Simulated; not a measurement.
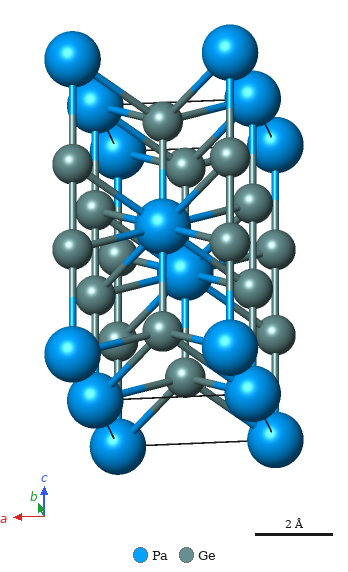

This is the input geometry for a relaxation of a crystal of PaGe₂ (built on the MoSi2 type) (coarse preliminary run). Style: ball-and-stick. Shown: the conventional cell (2 times the calculation's cell), repeated 1 × 2 × 1 with one cell outlined, from a free direction. Lengths and directions refer to the drawn axes.

Case: volume 23.436 Å^3/atom.

These are results of an electronic-structure code, DFT LDA, scalar-relativistic, plane waves, PAW, not measurements.

The input:
```yaml
crystal:
  lattice:
    - [-2.0850130147, 2.0850130147, 4.0432829138]
    - [2.0850130147, -2.0850130147, 4.0432829138]
    - [2.0850130147, 2.0850130147, -4.0432829138]
  atoms:
    - { symbol: Pa, position: [0.0, 0.0, 0.0], spin: 0.05 }
    - { symbol: Ge, position: [0.3554503498, 0.3554503498, 0.0] }
    - { symbol: Ge, position: [0.6445496502, 0.6445496502, 0.0] }
basis:
  ecutwfc: 420
  ecutrho_ratio: 4
kpoints:
  mp_grid: { grid: [6, 6, 6] }
hamiltonian:
  xc: lda
scf:
  occupations: { method: gaussian, width: 0.05 }
output:
  forces: true
  stress: true
  eigenvalues: true
  populations: true
magnetization:
  spin_polarized: true
relax:
  f_tol: 0.04
  max_steps: 40
  cell: { stress_tol: 0.4, fix: [volume] }
```

Launched with:
```bash
dft run input.yaml --threads 4 --pin off --max-ram 4096MiB --backend cpu --events-out ev --progress --plain --runs-dir out
```

**Predict the outcome.**

Over 2 accepted moves (3 points after the start) the energy falls by 1.5 meV per atom. Largest force component: 0.21 eV/Å at the start, 0.0084 eV/Å at the end. The pressure goes from −8.11 to −8.55 GPa. At 1 point the geometry stayed and the basis and grid were re-selected for the new cell (energy shift of less than 0.05 meV per atom at most each time). The largest moves relative to the cell, 0.007 Å, are those of Ge2 and Ge3. Ge3 goes along +c. Pa stays in place. The drawn cell changes at constant volume: a = b 4.170 → 4.157 Å (−0.3 %), c 8.087 → 8.138 Å (+0.6 %). Among the contacts that change: Ge2–Ge3 2.338 → 2.366 Å, Pa1–Ge2 2.874 → 2.886 Å. The space group stays I4/mmm (No. 139). The program noted that the starting moments weren't kept. The run took roughly 70 core-seconds on a shared host.

Step by step:

```json
{"step": "0", "E − E(0), meV/atom": "0.00", "largest force component, eV/Å": "0.2126", "pressure, GPa": "-8.11", "note": ""}
{"step": "1", "E − E(0), meV/atom": "-1.32", "largest force component, eV/Å": "0.0950", "pressure, GPa": "-8.51", "note": ""}
{"step": "2", "E − E(0), meV/atom": "-1.49", "largest force component, eV/Å": "0.0083", "pressure, GPa": "-8.55", "note": ""}
{"step": "3", "E − E(0), meV/atom": "-1.49", "largest force component, eV/Å": "0.0084", "pressure, GPa": "-8.55", "note": "same geometry, new basis"}
```

Final geometry:

```
Pa Ge
1.0
    -2.07837    2.07837    4.06916
     2.07837   -2.07837    4.06916
     2.07837    2.07837   -4.06916
Pa Ge
1 2
Direct
  0.00000 0.00000 0.00000
  0.35463 0.35463 0.00000
  0.64537 0.64537 0.00000
```
